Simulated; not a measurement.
Run report: C₂H₆CuS₂ (charge −1), geometry relaxation (part 1 of 2)

C₂H₆CuS₂, charge −1, SMILES C[S][Cu-][S]C, computed with RKS PBE-D4/def2-SVPD.

The geometry comes from this level: GFN2-xTB. Figures and captions count atoms from 1; the log counts them from 0 in places.

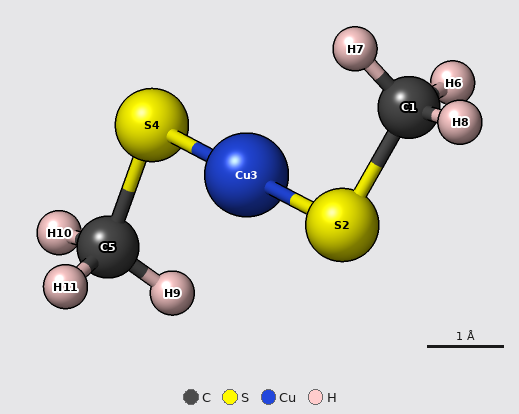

Figure 1. The starting structure (ball-and-stick view, seen at a tilt; atoms are numbered from 1 in the order of the input). Sticks mark near contacts. Bond lengths as drawn: Cu–S 2.20 Å, C–H 1.09 Å and C–S 1.83 Å.

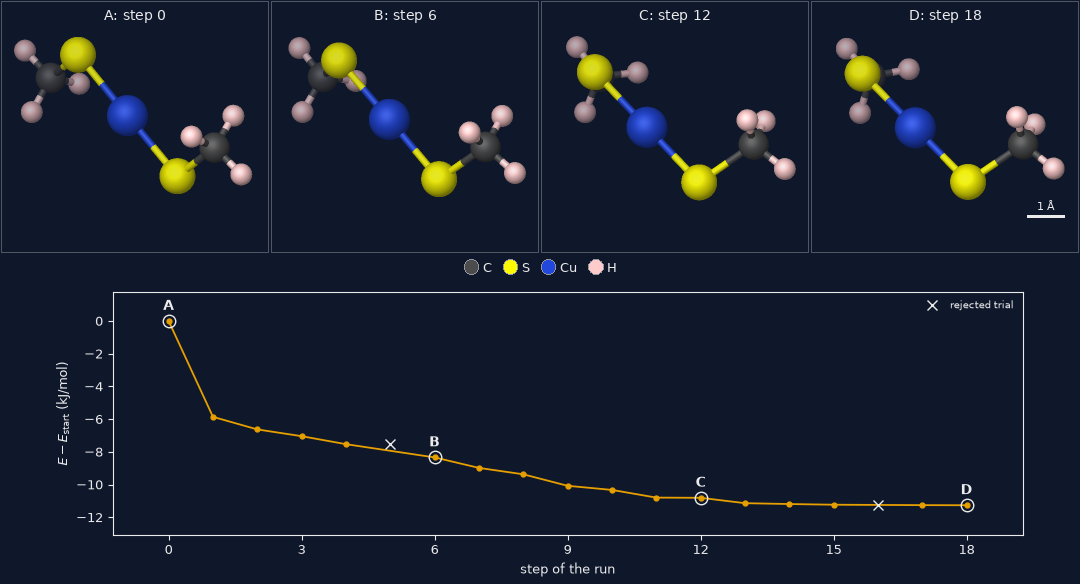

Figure 2. Frames of the relaxation (ball-and-stick view, seen at a tilt) above the curves, on which the letters mark them (the first geometry is step 0 here and step 1 in the log).

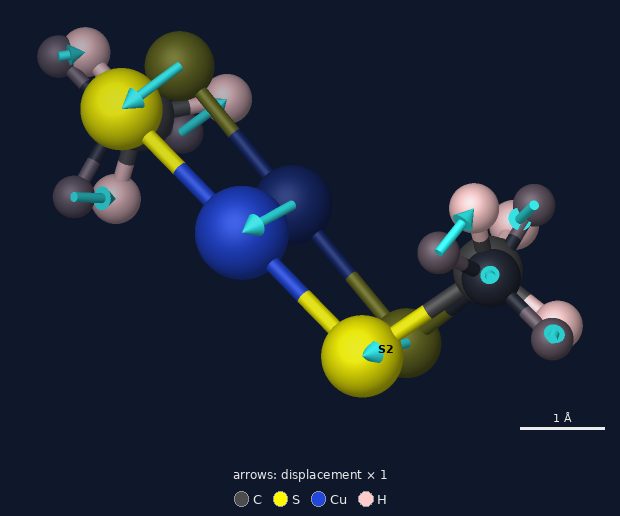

Figure 3. Start (faint) and end (solid) with the displacements as teal arrows, at true length (ball-and-stick view, seen at a tilt). The two geometries are laid on each other by the best rigid fit. The largest moves after the best rigid fit, 0.93 Å, are those of S2 and S4. Largest moves by element: S 0.93 Å, Cu 0.88 Å, H 0.84 Å, C 0.27 Å. Among the contacts that change: C1–S2 1.825 → 1.848 Å, C1–H6 1.089 → 1.109 Å, Cu3–S4 2.202 → 2.182 Å. After 18 geometry steps the energy has fallen by 11.3 kJ/mol. The largest force component goes from 0.61 to 0.025 eV/Å. The line search rejected the trial steps at points 5, 16 (counted from 0) and went back. (Atoms are counted from 1 in the order of the input.)

The input that produced these results follows, with the program's output.

### Input
```yaml
crystal:
  periodic: [false, false, false]
  atoms:
    - { symbol: C, position_ang: [3.08719, -0.28246, 0.11106] }
    - { symbol: S, position_ang: [1.66235, -1.32428, 0.57642] }
    - { symbol: Cu, position_ang: [-0.00258, 0.01388, 0.04231] }
    - { symbol: S, position_ang: [-1.66646, 1.34648, -0.50922] }
    - { symbol: C, position_ang: [-3.0684, 0.18096, -0.41836] }
    - { symbol: H, position_ang: [3.04961, -0.05247, -0.95262] }
    - { symbol: H, position_ang: [3.07668, 0.64192, 0.68629] }
    - { symbol: H, position_ang: [3.99538, -0.84152, 0.33304] }
    - { symbol: H, position_ang: [-2.92254, -0.63397, -1.12571] }
    - { symbol: H, position_ang: [-3.97459, 0.72922, -0.67304] }
    - { symbol: H, position_ang: [-3.15472, -0.22036, 0.59009] }
total_charge: -1
basis:
  gaussian: { orbitals: def2-SVPD }
hamiltonian:
  xc: pbe
  dispersion: d4
relax:
  f_tol: 0.03
  max_steps: 200
```

Run as:
```bash
dft run input.yaml --threads 8 --pin off --max-ram 22528MiB --backend cpu --events-out ev --progress --plain --runs-dir out
```

### Output
```
The last accepted step is kept in [file] (removed where the run ends without a failure and the disk answers)
Engine: dft, x86_64-unknown-linux-gnu
Functional definition: PBE
  parameter kappa = 0.804
  parameter beta = 0.06672455060314922
  exchange = pbe_x(kappa = kappa, mu = beta*pi^2/3)
  correlation = pbe_c(beta = beta)
1662 factors; their error is unknown
mean field evaluation 1: about -68438.9428 eV, gradient 9.5e1 eV
mean field evaluation 2: about -68387.5648 eV, gradient 1.7e2 eV
mean field evaluation 4: about -68453.1031 eV, gradient 2.1e1 eV
mean field evaluation 8: about -68454.0206 eV, gradient 6.7e-2 eV
mean field evaluation 16: about -68453.9641 eV, gradient 1.9e-4 eV
mean field -68453.96410066 eV, -2515.6367809358 hartree, gradient 2.9e-5 eV, S^2 0.000000; 0 other end points of the search recorded, 0 dependent functions left out
the calculation of the forces begins
reference -68453.96416260 eV, -2515.6367832123 hartree; 40, 40 occupied and 136, 136 virtual orbitals, 1662 factors
relax step   1: F+E_penalty+E_count = -68454.24878917 eV  Δ(F+E_penalty+E_count) = +0.000e0 eV  max|allowed force component| = 6.140e-1 eV/Å  Δτ_max = 0.0000 Å  (30 SCF iters, accepted)
these checks for a lower state are left out or cut short: starts, cluster_reference, orbital_swaps, neighbouring_geometries, increment
1662 factors; their error is unknown
mean field -68454.02611895 eV, -2515.6390600659 hartree, gradient 1.9e-5 eV, S^2 0.000000; 0 other end points of the search recorded, 0 dependent functions left out
[... from here on the field's lines of each further geometry are left out, up to the last ...]
relax step   2: F+E_penalty+E_count = -68454.30952623 eV  Δ(F+E_penalty+E_count) = -6.074e-2 eV  max|allowed force component| = 1.885e-1 eV/Å  Δτ_max = 0.0671 Å  (32 SCF iters, accepted)
relax step   3: F+E_penalty+E_count = -68454.31748840 eV  Δ(F+E_penalty+E_count) = -7.962e-3 eV  max|allowed force component| = 3.020e-2 eV/Å  Δτ_max = 0.0440 Å  (31 SCF iters, accepted)
relax step   4: F+E_penalty+E_count = -68454.32177719 eV  Δ(F+E_penalty+E_count) = -4.289e-3 eV  max|allowed force component| = 4.304e-2 eV/Å  Δτ_max = 0.0805 Å  (30 SCF iters, accepted)
relax step   5: F+E_penalty+E_count = -68454.32683643 eV  Δ(F+E_penalty+E_count) = -5.059e-3 eV  max|allowed force component| = 1.002e-1 eV/Å  Δτ_max = 0.0990 Å  (31 SCF iters, accepted)
relax step   6: F+E_penalty+E_count = -68454.32655115 eV  Δ(F+E_penalty+E_count) = +2.853e-4 eV  max|allowed force component| = 3.471e-1 eV/Å  Δτ_max = 0.1952 Å  (37 SCF iters, rejected (line search))
relax step   7: F+E_penalty+E_count = -68454.33522715 eV  Δ(F+E_penalty+E_count) = -8.391e-3 eV  max|allowed force component| = 4.680e-2 eV/Å  Δτ_max = 0.0976 Å  (31 SCF iters, accepted)
relax step   8: F+E_penalty+E_count = -68454.34186400 eV  Δ(F+E_penalty+E_count) = -6.637e-3 eV  max|allowed force component| = 8.437e-2 eV/Å  Δτ_max = 0.0975 Å  (31 SCF iters, accepted)
relax step   9: F+E_penalty+E_count = -68454.34592599 eV  Δ(F+E_penalty+E_count) = -4.062e-3 eV  max|allowed force component| = 2.100e-1 eV/Å  Δτ_max = 0.1460 Å  (38 SCF iters, accepted)
relax step  10: F+E_penalty+E_count = -68454.35320980 eV  Δ(F+E_penalty+E_count) = -7.284e-3 eV  max|allowed force component| = 1.193e-1 eV/Å  Δτ_max = 0.0550 Å  (32 SCF iters, accepted)
relax step  11: F+E_penalty+E_count = -68454.35582042 eV  Δ(F+E_penalty+E_count) = -2.611e-3 eV  max|allowed force component| = 1.270e-1 eV/Å  Δτ_max = 0.0486 Å  (32 SCF iters, accepted)
relax step  12: F+E_penalty+E_count = -68454.36068317 eV  Δ(F+E_penalty+E_count) = -4.863e-3 eV  max|allowed force component| = 7.103e-2 eV/Å  Δτ_max = 0.1046 Å  (30 SCF iters, accepted)
relax step  13: F+E_penalty+E_count = -68454.36081110 eV  Δ(F+E_penalty+E_count) = -1.279e-4 eV  max|allowed force component| = 2.176e-1 eV/Å  Δτ_max = 0.1500 Å  (36 SCF iters, accepted)
relax step  14: F+E_penalty+E_count = -68454.36421684 eV  Δ(F+E_penalty+E_count) = -3.406e-3 eV  max|allowed force component| = 4.969e-2 eV/Å  Δτ_max = 0.0288 Å  (31 SCF iters, accepted)
relax step  15: F+E_penalty+E_count = -68454.36475653 eV  Δ(F+E_penalty+E_count) = -5.397e-4 eV  max|allowed force component| = 1.459e-2 eV/Å  Δτ_max = 0.0234 Å  (30 SCF iters, accepted)
relax step  16: F+E_penalty+E_count = -68454.36518912 eV  Δ(F+E_penalty+E_count) = -4.326e-4 eV  max|allowed force component| = 9.773e-3 eV/Å  Δτ_max = 0.0423 Å  (32 SCF iters, accepted)
relax step  17: F+E_penalty+E_count = -68454.36507749 eV  Δ(F+E_penalty+E_count) = +1.116e-4 eV  max|allowed force component| = 7.725e-2 eV/Å  Δτ_max = 0.0876 Å  (31 SCF iters, rejected (line search))
relax step  18: F+E_penalty+E_count = -68454.36545668 eV  Δ(F+E_penalty+E_count) = -2.676e-4 eV  max|allowed force component| = 1.291e-2 eV/Å  Δτ_max = 0.0426 Å  (31 SCF iters, accepted)
the calculation of the forces begins
reference -68454.08214871 eV, -2515.6411191215 hartree; 40, 40 occupied and 136, 136 virtual orbitals, 1662 factors
relax step  19: F+E_penalty+E_count = -68454.36551919 eV  Δ(F+E_penalty+E_count) = -6.251e-5 eV  max|allowed force component| = 2.497e-2 eV/Å  Δτ_max = 0.0402 Å  (31 SCF iters, accepted)
1662 factors; their error is unknown
mean field evaluation 160: about -68454.0820 eV, gradient 2.1e-1 eV
mean field -68454.08208742 eV, -2515.6411168693 hartree, gradient 2.2e-5 eV, S^2 0.000000; 1 other end points of the search recorded, 0 dependent functions left out
the calculation of the forces begins
reference -68454.08214871 eV, -2515.6411191215 hartree; 40, 40 occupied and 136, 136 virtual orbitals, 1662 factors
Total energy: -68454.36558048 eV, -2515.6515350471 hartree
Atom 0 at     2.881160    -0.367650    -0.043957 Å, force    -0.001576     0.009184    -0.013014 eV/Å
Atom 1 at     1.760074    -0.819763     1.353914 Å, force     0.002669     0.002194    -0.006981 eV/Å
Atom 2 at    -0.054490     0.293047     0.873888 Å, force     0.000338     0.003923     0.002052 eV/Å
Atom 3 at    -1.869372     1.405131     0.392009 Å, force    -0.001591    -0.013287    -0.006299 eV/Å
Atom 4 at    -2.843376     0.163222    -0.570016 Å, force     0.005797    -0.012345    -0.002307 eV/Å
Atom 5 at     2.436140    -0.624055    -1.026628 Å, force     0.010772     0.005311     0.023294 eV/Å
Atom 6 at     3.115475     0.716330    -0.047691 Å, force    -0.005967    -0.024971     0.000480 eV/Å
Atom 7 at     3.834436    -0.926375     0.059603 Å, force    -0.006579     0.007122    -0.004058 eV/Å
Atom 8 at    -2.281716    -0.203924    -1.452755 Å, force    -0.015854     0.009655     0.021189 eV/Å
Atom 9 at    -3.781010     0.635888    -0.929075 Å, force     0.005322    -0.007284     0.000287 eV/Å
Atom 10 at    -3.115401    -0.714450     0.050967 Å, force     0.006666     0.020497    -0.014643 eV/Å
Dipole moment:     0.026006    -0.139124    -0.416039 e Å
```

### Trajectory as extended XYZ (Å, eV, eV/Å), 19 frames, from step=1 to step=19
```
11
Properties=species:S:1:pos:R:3:forces:R:3 step=1 energy=-68454.24879
C     3.0872   -0.2825    0.1111   -0.4025  -0.2617   0.0994
S     1.6623   -1.3243    0.5764   -0.5339  -0.2586   0.1384
Cu   -0.0026    0.0139    0.0423   -0.0006   0.0006  -0.0006
S    -1.6665    1.3465   -0.5092    0.5251   0.3086   0.0158
C    -3.0684    0.1810   -0.4184    0.3984   0.2841  -0.0320
H     3.0496   -0.0525   -0.9526    0.1274   0.2264  -0.5817
H     3.0767    0.6419    0.6863    0.1442   0.5695   0.2394
H     3.9954   -0.8415    0.3330    0.6140  -0.2057   0.0784
H    -2.9225   -0.6340   -1.1257   -0.0708  -0.5318  -0.3433
H    -3.9746    0.7292   -0.6730   -0.6111   0.1896  -0.1270
H    -3.1547   -0.2204    0.5901   -0.1902  -0.3209   0.5131
11
Properties=species:S:1:pos:R:3:forces:R:3 step=2 energy=-68454.30953
C     3.1098   -0.2902    0.1114   -0.1496  -0.0626   0.0377
S     1.6583   -1.3115    0.5978   -0.1638  -0.0553   0.0496
Cu   -0.0039    0.0213    0.0647   -0.0002  -0.0014  -0.0054
S    -1.6652    1.3490   -0.4841    0.1596   0.0795   0.0248
C    -3.0906    0.1865   -0.4252    0.1468   0.0781   0.0094
H     3.0874   -0.0483   -0.9635    0.0367   0.0673  -0.1869
H     3.1423    0.6540    0.6800    0.0480   0.1588   0.0648
H     4.0312   -0.8576    0.3240    0.1885  -0.0750   0.0242
H    -2.9591   -0.6452   -1.1360   -0.0184  -0.1664  -0.1130
H    -4.0086    0.7355   -0.6938   -0.1871   0.0679  -0.0459
H    -3.2197   -0.2362    0.5850   -0.0605  -0.0909   0.1406
11
Properties=species:S:1:pos:R:3:forces:R:3 step=3 energy=-68454.31749
C     3.1084   -0.2937    0.1054    0.0203   0.0064  -0.0088
S     1.6509   -1.2957    0.6383    0.0128   0.0280   0.0083
Cu   -0.0063    0.0338    0.1025   -0.0002   0.0011   0.0030
S    -1.6629    1.3606   -0.4417   -0.0145  -0.0182   0.0219
C    -3.0884    0.1859   -0.4319   -0.0195  -0.0111  -0.0055
H     3.0694   -0.0479   -0.9752   -0.0093  -0.0065   0.0149
H     3.1836    0.6591    0.6689   -0.0132  -0.0302  -0.0137
H     4.0363   -0.8738    0.2919   -0.0196   0.0059  -0.0041
H    -2.9399   -0.6518   -1.1432    0.0078   0.0144   0.0091
H    -4.0095    0.7293   -0.7295    0.0196  -0.0065   0.0024
H    -3.2597   -0.2484    0.5747    0.0157   0.0166  -0.0274
11
Properties=species:S:1:pos:R:3:forces:R:3 step=4 energy=-68454.32178
C     3.0967   -0.2977    0.0887   -0.0021  -0.0171   0.0340
S     1.6596   -1.2748    0.7111   -0.0198   0.0105   0.0103
Cu   -0.0012    0.0513    0.1794   -0.0289  -0.0199   0.0093
S    -1.6651    1.3690   -0.3616    0.0125   0.0149   0.0156
C    -3.0765    0.1819   -0.4459   -0.0078   0.0362   0.0054
H     3.0146   -0.0878   -0.9951    0.0013   0.0016  -0.0430
H     3.1854    0.6711    0.6185    0.0252   0.0136  -0.0029
H     4.0298   -0.8723    0.2618    0.0034   0.0063  -0.0073
H    -2.8916   -0.6310   -1.1746    0.0117  -0.0236  -0.0193
H    -3.9890    0.7283   -0.7624    0.0062  -0.0104  -0.0020
H    -3.2806   -0.2806    0.5403   -0.0017  -0.0121   0.0000
```

A run of the calculation behind this (11 atoms in its input) needed 17 s of wall time on 8 threads of Intel Xeon 6975P-C (Granite Rapids), with a peak memory of 0.32 GiB. The host was shared, and the program was a development build.
